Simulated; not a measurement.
# ZrC/GaN/HfN: current against voltage, part 2 of 4

Wanted: I(V) for ZrC/GaN/HfN. The lower electrode is ZrC rock salt(111), the upper one HfN rock salt(111); the barrier is GaN zinc blende(111) (whole bilayers). In the first transport cell, after relaxation, the nearest pair of electrode and barrier is C–N at 3.39 Å, at a slant, too long for a bond, at the lower face and N–Ga at 1.99 Å, along the normal, at the upper one. A gap without bonds adds to the barrier. All share a net of side 3.33 Å, which strains the lower electrode by +0.0 %, the upper one by +4.0 % and the barrier by +3.5 %, against typed lattice constants near PBE's. The first steps treat the bulk electrodes alone.

PBE DFT, plane waves, PAW files (the session's first sound run).

So far. Step 2 (Layer spacing of the electrode, electrode ZrC rock …): Little changed from the start: no atom moved by 0.005 Å and no cell edge by 0.1 %.

### 4. Relaxing the interfaces

System of this step: ZrC/GaN/HfN. The cell holds 14 atoms: 2 Zr, 2 C, 5 N, 3 Ga and 2 Hf. Its edges and angles: a = 3.330 Å, b = 3.330 Å, c = 32.740 Å, α = 90.0°, β = 90.0°, γ = 120.0°. Vacuum lies along c.

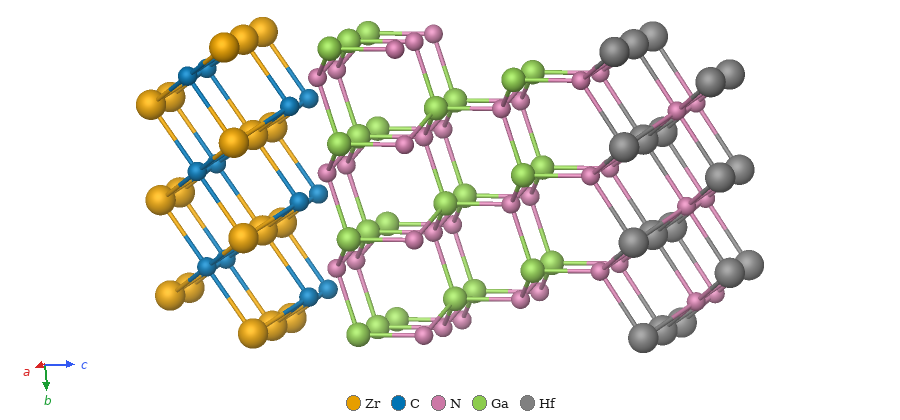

The cell of this step (zirconium orange, carbon blue, nitrogen pink, gallium green, hafnium grey). 2×3×1 cells are drawn. Some periodic images of atoms are drawn too.

Tunnelling depends exponentially on distance, so the interfaces are relaxed first. A short slab in vacuum serves: only the barrier and the layers next to it are taken over, and later cells can add or drop layers in the barrier's middle. The dipole correction removes the field that unlike faces would set up across the vacuum.

File input.yaml:

```yaml
crystal:
  lattice:
    - [3.33, 0.0, 0.0]
    - [-1.665, 2.8838645946, 0.0]
    - [0.0, 0.0, 32.7395057568]
  atoms:
    - { symbol: Zr, position: [0.33333333, 0.66666667, 0.2443531084] }
    - { symbol: C, position: [0.66666667, 0.33333333, 0.2858868765] }
    - { symbol: Zr, position: [0.0, 0.0, 0.3274206445] }
    - { symbol: C, position: [0.33333333, 0.66666667, 0.3689544125] }
    - { symbol: "N", position: [0.66666667, 0.33333333, 0.4025529649] }
    - { symbol: Ga, position: [0.0, 0.0, 0.4221206916] }
    - { symbol: "N", position: [0.0, 0.0, 0.4808238717] }
    - { symbol: Ga, position: [0.33333333, 0.66666667, 0.5003915984] }
    - { symbol: "N", position: [0.33333333, 0.66666667, 0.5590947784] }
    - { symbol: Ga, position: [0.66666667, 0.33333333, 0.5786625051] }
    - { symbol: "N", position: [0.66666667, 0.33333333, 0.6391398995] }
    - { symbol: Hf, position: [0.0, 0.0, 0.6779755635] }
    - { symbol: "N", position: [0.33333333, 0.66666667, 0.7168112275] }
    - { symbol: Hf, position: [0.66666667, 0.33333333, 0.7556468916] }
kpoints:
  mp_grid: { grid: [8, 8, 1] }
scf:
  occupations: { method: fermi_dirac, width: 0.1 }
  max_iter: 150
hamiltonian:
  xc: pbe
efield:
  axis: 3
  dipole_correction: true
relax:
  f_tol: 0.04
  max_steps: 60
output:
  forces: true
```

The run is started by

```bash
$ dft run input.yaml --threads 4 --pin off --max-ram 16384MiB --backend cpu --events-out ev --progress --plain --runs-dir out
```

Numbers of over 12 decimals in the logs are rounded to 6 here.

What it wrote:

```text
[...]
Crystal: 14 atoms, lattice volume = 314.406 Å³
Basis set: ecut = 420 eV, 6229 PW (Γ), exchange–correlation on 48×48×450 points (8 copies of the dense FFT grid, shifted against one another)
Bands: 89, of which v1, the nominal top of the filled ones, is band 74 counted from 1 (73 counted from 0)
Symmetry: 6 space group operations
[...]
k-points: 10 of 64 (time reversal used)
[...]
SCF iter   1: F=—  HF=-53582.139360 eV  |F-HF|=—  |Δ(HF+E_count)|=         —  Δρ=9.47e-3  dr2=8.67e0  ethr=1.77e-3  p=-0.044 e·Å  D=-2.53e-2 V/Å  ΔV_dip=0.83 eV  dr2_dipole=1.02e1  V_vac-E_F(+/−)=5.22/4.39 eV  ⟨swp⟩=6.9  Hψ=3532  notcnv=0  defer=6
efield: sawtooth ramp at fractional position 0.9500 (placed from the atoms, in the widest stretch of the axis that holds none; the zero of the levels goes with the place), width 0.1000; the density the first Hamiltonian is built on has a dipole p = -0.044 e·Å; the dipole correction subtracts the counter field D = -2.53e-2 V/Å, which shifts the + side's vacuum level by +0.83 eV against the − side's; the planar-averaged density in the ramp window peaks in size at 9.0e-5 e/Å³
[...]
SCF iter   2: F=—  HF=-53582.028305 eV  |F-HF|=—  |Δ(HF+E_count)|=   1.11e-1  Δρ=5.05e-3  dr2=1.82e-1  ethr=1.77e-3  p=-0.020 e·Å  D=-1.14e-2 V/Å  ΔV_dip=0.37 eV  dr2_dipole=5.92e-3  V_vac-E_F(+/−)=4.68/4.31 eV  ⟨swp⟩=2.1  Hψ=1152  notcnv=0  defer=27
[...]
SCF iter   8: F=-53582.016577 eV  HF=-53582.016594 eV  |F-HF|=1.74e-5  |Δ(HF+E_count)|=   6.85e-6  Δρ=5.03e-5  dr2=2.05e-5  ethr=2.70e-8  p=-0.023 e·Å  D=-1.32e-2 V/Å  ΔV_dip=0.43 eV  dr2_dipole=4.00e-7  V_vac-E_F(+/−)=4.65/4.22 eV  ⟨swp⟩=3.8  Hψ=3544  notcnv=0
WARN: efield: at this solve's end the planar-averaged density reaches 1.73e-5 e/Å³ inside the ramp window [0.9195, 0.0805] (bound 1e-5 e/Å³); the window's nearer edge stands 5.36 Å from this solve's nearest atom along the axis. Its work functions, free energy, forces, stress, dipole, levels and responses can be off, and this figure does not tell by how much. A short vacuum, a low `basis.ecutwfc` or `basis.ecutrho_ratio` and negative occupations (`scf.occupations.method`) can put density there. See the manual's quickstart, § The vacuum guard
SCF 1 converged in 8 iterations: F = -53582.016577 eV  dr2 = 2.05e-5
[...]
relax step   1: F+E_penalty+E_count = -53582.01657701 eV  Δ(F+E_penalty+E_count) = +0.000e0 eV  max|allowed force component| = 3.275e0 eV/Å  Δτ_max = 0.0000 Å  (8 SCF iters, dr2 threshold 4.00e-5 eV, accepted)
[...]
SCF iter   1: F=—  HF=-53582.880287 eV  |F-HF|=—  |Δ(HF+E_count)|=         —  Δρ=1.56e-2  dr2=2.31e1  ethr=3.10e-3  p=-0.023 e·Å  D=-1.32e-2 V/Å  ΔV_dip=0.43 eV  dr2_dipole=1.61e1  V_vac-E_F(+/−)=4.61/4.18 eV  ⟨swp⟩=4.2  Hψ=2350  notcnv=0  defer=8
efield: sawtooth ramp at fractional position 0.9500 (handed on by an earlier solve), width 0.1000; the density the first Hamiltonian is built on has a dipole p = -0.023 e·Å; the dipole correction subtracts the counter field D = -1.32e-2 V/Å, which shifts the + side's vacuum level by +0.43 eV against the − side's; the planar-averaged density in the ramp window peaks in size at 2.1e-5 e/Å³
[...]
SCF iter   2: F=—  HF=-53582.637120 eV  |F-HF|=—  |Δ(HF+E_count)|=   2.43e-1  Δρ=9.58e-3  dr2=5.53e-1  ethr=3.10e-3  p=-0.026 e·Å  D=-1.52e-2 V/Å  ΔV_dip=0.50 eV  dr2_dipole=2.13e-1  V_vac-E_F(+/−)=4.57/4.07 eV  ⟨swp⟩=3.5  Hψ=1404  notcnv=0  defer=23
[...]
SCF iter   8: F=-53582.553603 eV  HF=-53582.553626 eV  |F-HF|=2.29e-5  |Δ(HF+E_count)|=   1.06e-5  Δρ=7.10e-5  dr2=2.64e-5  ethr=6.76e-8  p=-0.019 e·Å  D=-1.10e-2 V/Å  ΔV_dip=0.36 eV  dr2_dipole=4.12e-6  V_vac-E_F(+/−)=4.59/4.23 eV  ⟨swp⟩=3.9  Hψ=3835  notcnv=0
[...]
SCF 2 converged in 8 iterations: F = -53582.553603 eV  dr2 = 2.64e-5
relax step   2: F+E_penalty+E_count = -53582.55360345 eV  Δ(F+E_penalty+E_count) = -5.370e-1 eV  max|allowed force component| = 1.566e0 eV/Å  Δτ_max = 0.1946 Å  (8 SCF iters, dr2 threshold 1.00e-4 eV, accepted)
[...]
SCF iter   7: F=-53582.931804 eV  HF=-53582.931821 eV  |F-HF|=1.71e-5  |Δ(HF+E_count)|=   1.32e-6  Δρ=5.05e-5  dr2=1.89e-5  ethr=6.76e-8  p=-0.023 e·Å  D=-1.33e-2 V/Å  ΔV_dip=0.44 eV  dr2_dipole=9.34e-7  V_vac-E_F(+/−)=4.65/4.21 eV  ⟨swp⟩=3.7  Hψ=3523  notcnv=0
[...]
SCF 3 converged in 7 iterations: F = -53582.931804 eV  dr2 = 1.89e-5
relax step   3: F+E_penalty+E_count = -53582.93180373 eV  Δ(F+E_penalty+E_count) = -3.782e-1 eV  max|allowed force component| = 2.812e0 eV/Å  Δτ_max = 0.1039 Å  (7 SCF iters, dr2 threshold 1.00e-4 eV, accepted)
[... from here on, the SCF cycles and remarks between the steps are left out ...]
relax step   4: F+E_penalty+E_count = -53583.53779802 eV  Δ(F+E_penalty+E_count) = -6.060e-1 eV  max|allowed force component| = 1.914e0 eV/Å  Δτ_max = 0.1964 Å  (8 SCF iters, dr2 threshold 1.00e-4 eV, accepted)
relax step   5: F+E_penalty+E_count = -53584.08830307 eV  Δ(F+E_penalty+E_count) = -5.505e-1 eV  max|allowed force component| = 9.554e-1 eV/Å  Δτ_max = 0.1947 Å  (8 SCF iters, dr2 threshold 1.00e-4 eV, accepted)
relax step   6: F+E_penalty+E_count = -53584.26680751 eV  Δ(F+E_penalty+E_count) = -1.785e-1 eV  max|allowed force component| = 4.992e-1 eV/Å  Δτ_max = 0.2000 Å  (7 SCF iters, dr2 threshold 1.00e-4 eV, accepted)
relax step   7: F+E_penalty+E_count = -53584.36023288 eV  Δ(F+E_penalty+E_count) = -9.343e-2 eV  max|allowed force component| = 4.482e-1 eV/Å  Δτ_max = 0.1919 Å  (7 SCF iters, dr2 threshold 6.21e-5 eV, accepted)
relax step   8: F+E_penalty+E_count = -53584.38939692 eV  Δ(F+E_penalty+E_count) = -2.916e-2 eV  max|allowed force component| = 2.134e-1 eV/Å  Δτ_max = 0.1210 Å  (6 SCF iters, dr2 threshold 5.48e-5 eV, accepted)
relax step   9: F+E_penalty+E_count = -53584.40113255 eV  Δ(F+E_penalty+E_count) = -1.174e-2 eV  max|allowed force component| = 1.368e-1 eV/Å  Δτ_max = 0.1748 Å  (9 SCF iters, dr2 threshold 1.03e-5 eV, accepted)
relax step  10: F+E_penalty+E_count = -53584.40449547 eV  Δ(F+E_penalty+E_count) = -3.363e-3 eV  max|allowed force component| = 4.138e-2 eV/Å  Δτ_max = 0.0359 Å  (6 SCF iters, dr2 threshold 4.25e-6 eV, accepted)
SCF iter   1: F=—  HF=-53584.406614 eV  |F-HF|=—  |Δ(HF+E_count)|=         —  Δρ=1.38e-3  dr2=4.44e-2  ethr=1.49e-4  p=-0.031 e·Å  D=-1.80e-2 V/Å  ΔV_dip=0.59 eV  dr2_dipole=7.93e-3  V_vac-E_F(+/−)=4.67/4.08 eV  ⟨swp⟩=2.9  Hψ=1339  notcnv=0  defer=31
[...]
SCF iter   9: F=-53584.404870 eV  HF=-53584.404870 eV  |F-HF|=9.35e-8  |Δ(HF+E_count)|=   1.69e-7  Δρ=2.63e-6  dr2=9.28e-8  ethr=6.76e-11  p=-0.031 e·Å  D=-1.81e-2 V/Å  ΔV_dip=0.59 eV  dr2_dipole=2.00e-8  V_vac-E_F(+/−)=4.67/4.07 eV  ⟨swp⟩=5.0  Hψ=3450  notcnv=0
[...]
SCF 11 converged in 9 iterations: F = -53584.404870 eV  dr2 = 9.28e-8
relax step  11: F+E_penalty+E_count = -53584.40487030 eV  Δ(F+E_penalty+E_count) = -3.748e-4 eV  max|allowed force component| = 2.386e-2 eV/Å  Δτ_max = 0.0126 Å  (9 SCF iters, accepted)
SCF converged after 9 iterations
Free energy (F): -53584.404870 eV
[...]
Internal energy: -53584.103997 eV  (E = F + TS)
E sigma→0 (E₀):  -53584.254434 eV
Entropy (-TS):   -0.300874 eV (-21.491 meV/atom)
Fermi energy:    6.043670 eV
Dipole field:    D = -0.018222 V/Å  (p = -0.031660 e·Å, saw-weighted, corrected)
Work function:   Φ+ = 4.6691 eV   Φ− = 4.0716 eV
Levels:          The Fermi level and band energies are counted from a zero that moves with the ramp; work functions are not
Vacuum region:   at the solve's end the planar-averaged density reaches 8.39e-5 e/Å³ inside the ramp window [0.9195, 0.0805] (bound 1e-5 e/Å³)
[...]
--- Forces (eV/Å), atoms counted from 1 ---
  atom   1  Zr     0.00000000    -0.00000000     0.02386636
  atom   2  C      0.00000000     0.00000000    -0.01499231
  atom   3  Zr    -0.00000000    -0.00000000    -0.01369421
  atom   4  C      0.00000000     0.00000000    -0.00285821
  atom   5  N      0.00000000    -0.00000000    -0.01158516
  atom   6  Ga     0.00000000     0.00000000     0.01401284
  atom   7  N      0.00000000    -0.00000000    -0.00838632
  atom   8  Ga     0.00000000     0.00000000     0.00832476
  atom   9  N      0.00000000    -0.00000000    -0.00152942
  atom  10  Ga     0.00000000     0.00000000     0.01019834
  atom  11  N     -0.00000000     0.00000000    -0.00730707
  atom  12  Hf     0.00000000     0.00000000    -0.00196492
  atom  13  N      0.00000000    -0.00000000     0.01490920
  atom  14  Hf     0.00000000     0.00000000    -0.00897256
  max |Σ_I F_I| component: 2.13e-5 eV/Å
--- Relaxed structure (11 steps of the walk, 11 accepted, 0 SCFs on fresh bases) ---
  F+E_penalty+E_count = -53584.40487030 eV   max|allowed force component| = 2.386e-2 eV/Å
  atoms:
    - { symbol: Zr, position: [0.333333, 0.666667, 0.226935] }
    - { symbol: C, position: [0.666667, 0.333333, 0.256052] }
    - { symbol: Zr, position: [-1.954437770159844e-17, 0, 0.309515] }
    - { symbol: C, position: [0.333333, 0.666667, 0.334655] }
    - { symbol: N, position: [0.666667, 0.333333, 0.419843] }
    - { symbol: Ga, position: [8.852369596608935e-18, 0, 0.430231] }
    - { symbol: N, position: [1.4131543473207808e-17, 0, 0.493770] }
    - { symbol: Ga, position: [0.333333, 0.666667, 0.510533] }
    - { symbol: N, position: [0.333333, 0.666667, 0.572000] }
    - { symbol: Ga, position: [0.666667, 0.333333, 0.589746] }
    - { symbol: N, position: [0.666667, 0.333333, 0.650655] }
    - { symbol: Hf, position: [3.399247446564658e-18, 0, 0.681090] }
    - { symbol: N, position: [0.333333, 0.666667, 0.723259] }
    - { symbol: Hf, position: [0.666667, 0.333333, 0.761550] }
```

Run time: 72 s. Hardware: 4 threads of Arm Neoverse V1, shared host; peak memory 1 GiB.

Relaxation path:

```csv
step,energy less that of the first step (eV),largest force component (eV/Å)
1,0.0000,3.2752
2,-0.5370,1.5660
3,-0.9152,2.8118
4,-1.5212,1.9138
5,-2.0717,0.9554
6,-2.2502,0.4992
7,-2.3437,0.4482
8,-2.3728,0.2134
9,-2.3846,0.1368
10,-2.3879,0.0414
11,-2.3883,0.0239
```

The run keeps the 6 symmetry operations that it works with, so distortions that break them were not tested.

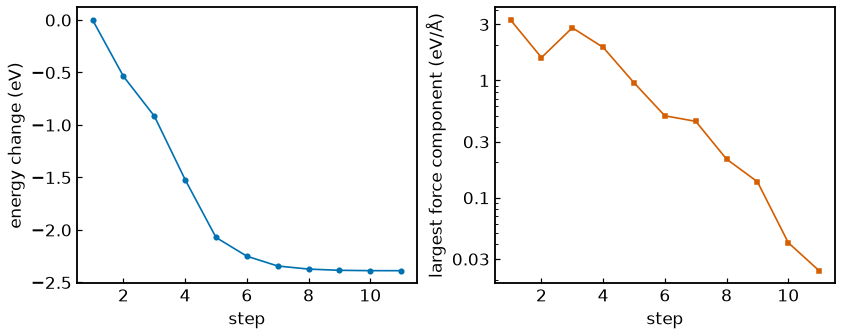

Energy and largest force along the relaxation.

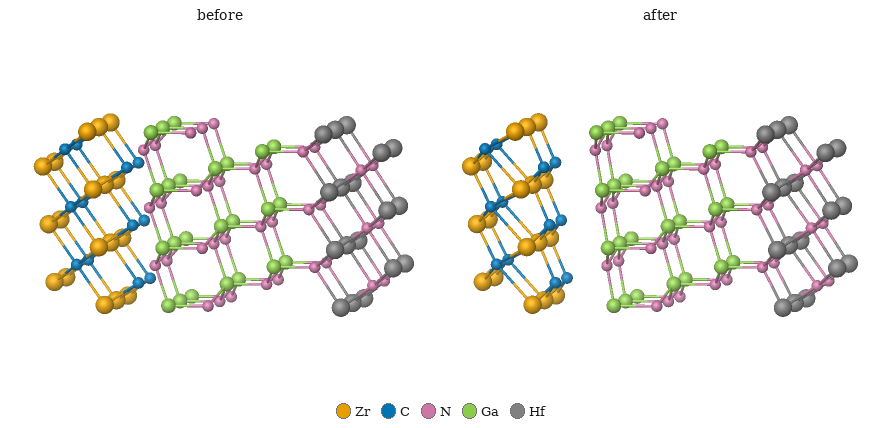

The structure before and after the relaxation, drawn at the same scale.

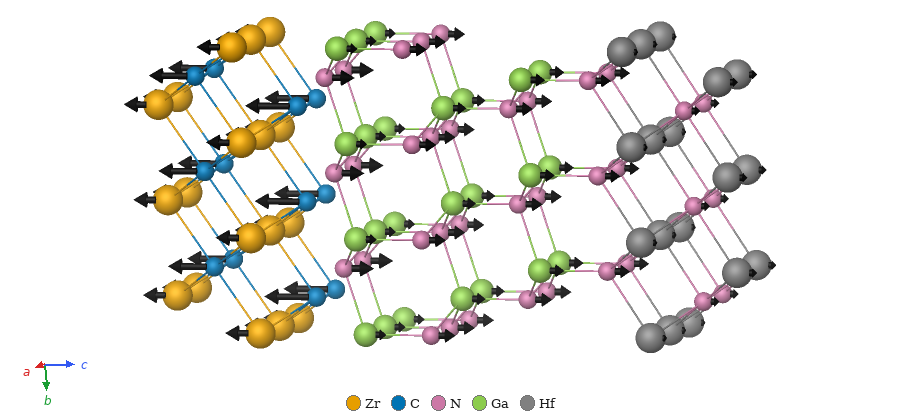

Displacements in the relaxation, exaggerated; the longest in the cell stands for 1.12 Å. 2×3×1 cells are drawn. Some periodic images of atoms are drawn too.

The atoms that moved most (Å):

```csv
atom,dx,dy,dz,length
C4,0.000,0.000,-1.123,1.123
C2,0.000,0.000,-0.977,0.977
Zr3,0.000,0.000,-0.586,0.586
Zr1,0.000,0.000,-0.570,0.570
N5,0.000,0.000,0.566,0.566
N7,0.000,0.000,0.424,0.424
N9,0.000,0.000,0.423,0.423
N11,0.000,0.000,0.377,0.377
```

This step gave:

| Item | Value |
| --- | --- |
| free energy | -53584.4049 eV |
| Fermi energy | 6.044 eV |

The largest force component on a free atom ends at 0.024 eV/Å. At one or more of this run's solves the program warned of density in the dipole ramp over its bound, where dipole, forces and levels can be off.

[end of part 2 of 4]

[Logs are printed without paths, hosts, clocks, repeated set-up lines and the standing remarks that a program may print on its own settings, such as how far it seeks lower states.]

[Hosts, paths, dates, database ids (printed as entryN), source tags and the programs' standing remarks are cut or masked in the printed files.]
